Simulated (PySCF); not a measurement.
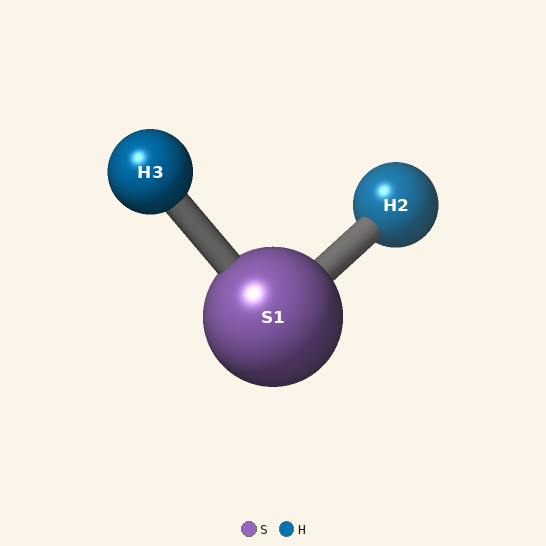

The atoms are numbered. The geometry was computed by an optimisation with PBE0-D3(BJ)/def2-SVP. No frequency run is at hand to confirm it as a minimum.

Which atoms are bonded, and how long are the bonds?

| bond | length (Å) | order |
| --- | --- | --- |
| S1–H2 | 1.349 | single |
| S1–H3 | 1.349 | single |

The PBE0-D3(BJ)/def2-SVP geometry optimisation behind this (3 atoms in its input) needed 0.88 s (wall time) on one thread of Arm Neoverse V1, with a peak memory of 0.22 GiB. The host was shared with other jobs.
